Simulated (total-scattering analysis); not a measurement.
# Neighbours in liquid Ni₀.₅₃Cu₀.₄₇

The sample is liquid Ni₀.₅₃Cu₀.₄₇ at 2170 K, 500 atoms in a periodic box. The method: classical molecular dynamics, EAM Cu-Ni potential (Onat and Durukanoglu, J. Phys.: Condens. Matter 26, 035404 (2014)). The density is 7.41 g/cm³. All curves are averages over 5.2 ps.

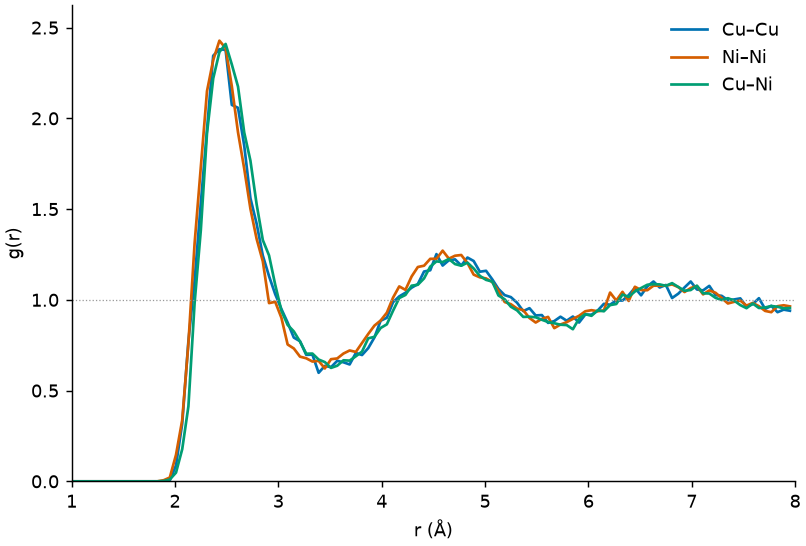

The Cu–Cu curve has its first peak at 2.44 Å and its first minimum at 3.48 Å. Counting up to there gives 5.79 Cu atoms around each Cu. g(r) doesn't fall to zero there (it stays at 0.63), so the count depends somewhat on where the shell is taken to end. Far out g(r) tends to 1, the average density: there is no long-range order. Where g is still large at the end of a shell, the count depends much on where that end is set.

| pair a–b | first peak (Å) | end of the first shell (Å) | g there | b around a | a around b |
| --- | --- | --- | --- | --- | --- |
| Cu–Cu | 2.44 | 3.48 | 0.63 | 5.79 | 5.79 |
| Ni–Ni | 2.46 | 3.46 | 0.65 | 6.40 | 6.40 |
| Cu–Ni | 2.47 | 3.54 | 0.64 | 6.97 | 6.13 |

Values given without a source come from calculations.

Measured cost: 33 s on 1 thread of Arm Neoverse V1, shared host (LAMMPS, dynamics of 29500 steps in all, Cu117Ni133, 500 atoms).
